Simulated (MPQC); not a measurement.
**ROHF/3-21G(d) (spherical functions) run of SO (sulfur oxide)**

Aim: the energy change on altering one bond length of SO (sulfur oxide) at ROHF/3-21G* (spherical functions), from 2 runs. 

The calculation is run with MPQC 2.3.1.

## (1) The structure to begin with

SO: 2 atoms, total charge 0, spin state triplet. As SMILES, `O=S`. Geometry: the measured bond length.

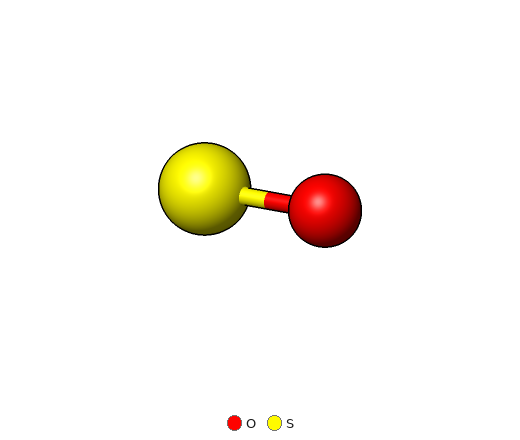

Viewed from a chosen angle; oxygen red, sulfur yellow.

## (2) The energy at ROHF/3-21G(d) (spherical functions)

File job.in:

```
molecule<Molecule>: (
  symmetry = auto
  unit = bohr
  { atoms geometry } = {
    O  [ 0.00000000     0.00000000     0.00000000 ]
    S  [ 0.00000000     0.00000000     2.79884880 ]
  }
)
basis<GaussianBasisSet>: (
  name = "3-21G*"
  molecule = $:molecule
  puream = yes
)
mpqc: (
  checkpoint = no
  savestate = no
  restart = no
  do_energy = yes
  do_gradient = no
  optimize = no
  mole<HSOSHF>: (
    molecule = $:molecule
    basis = $:basis
    total_charge = 0
    multiplicity = 3
    memory = 1000000000
    print_evals = yes
    print_npa = yes
    maxiter = 80
    guess_wavefunction<HSOSHF>: (
      molecule = $:molecule
      total_charge = 0
      multiplicity = 3
      memory = 1000000000
      value_accuracy = 1e-3
      basis<GaussianBasisSet>: (
        name = "MINI (Huzinaga)"
        molecule = $:molecule
      )
    )
  )
)
```

Launch:

```
$ mpqc job.in > job.out
```

Standard output (excerpt; [...] marks lines left out):

```text
MPQC: Massively Parallel Quantum Chemistry
[...]
      HSOSSCF::init: total charge = 0
[...]
      iter     1 energy = -469.5183362793 delta = 6.61583e-01
[...]
  LUMO is     8  A1 =   0.205442
  total scf energy = -469.9853154083
Value of the MolecularEnergy: -469.9853154083
[...]
      symmetry = c2v
[...]
      nbasis = 27
[...]
```

Wall time 0.14 s (1 thread of Arm Neoverse V1, shared host).

## (3) The distorted shape, same level

File input.in:

```
molecule<Molecule>: (
   symmetry = auto
   unit = bohr
   { atoms geometry } = {
      O  [ 0.00000000     0.00000000    -0.13986430 ]
      S  [ 0.00000000     0.00000000     2.79884880 ]
   }
)
basis<GaussianBasisSet>: (
   name = "3-21G*"
   molecule = $:molecule
   puream = yes
)
mpqc: (
   checkpoint = no
   savestate = no
   restart = no
   do_energy = yes
   do_gradient = no
   optimize = no
   mole<HSOSHF>: (
      molecule = $:molecule
      basis = $:basis
      total_charge = 0
      multiplicity = 3
      memory = 1000000000
      print_evals = yes
      print_npa = yes
      maxiter = 80
      guess_wavefunction<HSOSHF>: (
         molecule = $:molecule
         total_charge = 0
         multiplicity = 3
         memory = 1000000000
         value_accuracy = 1e-3
         basis<GaussianBasisSet>: (
            name = "MINI (Huzinaga)"
            molecule = $:molecule
         )
      )
   )
)
```

Launch:

```
$ mpqc input.in > input.out
```

Standard output (excerpt; [...] marks lines left out):

```text
MPQC: Massively Parallel Quantum Chemistry
[...]
      HSOSSCF::init: total charge = 0
[...]
      iter     1 energy = -469.5066007833 delta = 6.61663e-01
[...]
  LUMO is     8  A1 =   0.185430
  total scf energy = -469.9798102203
Value of the MolecularEnergy: -469.9798102203
[...]
      symmetry = c2v
[...]
      nbasis = 27
[...]
```

Run time: 0.14 s. Hardware: 1 thread of Arm Neoverse V1, shared host.

## (4) Outcome

Level: ROHF/3-21G* (spherical functions).

| quantity | value |
| --- | --- |
| first shape: total energy | -469.98532 Eh |
| distorted shape: total energy | -469.97981 Eh |
| energy change with the O1–S2 bond stretched from 1.481 to 1.555 Å | 0.150 eV |

**Reading.** With the O1–S2 bond stretched from 1.481 to 1.555 Å the energy rises by 0.15 eV (14.5 kJ/mol). The first shape isn't relaxed at this level, so the change isn't measured from a minimum.
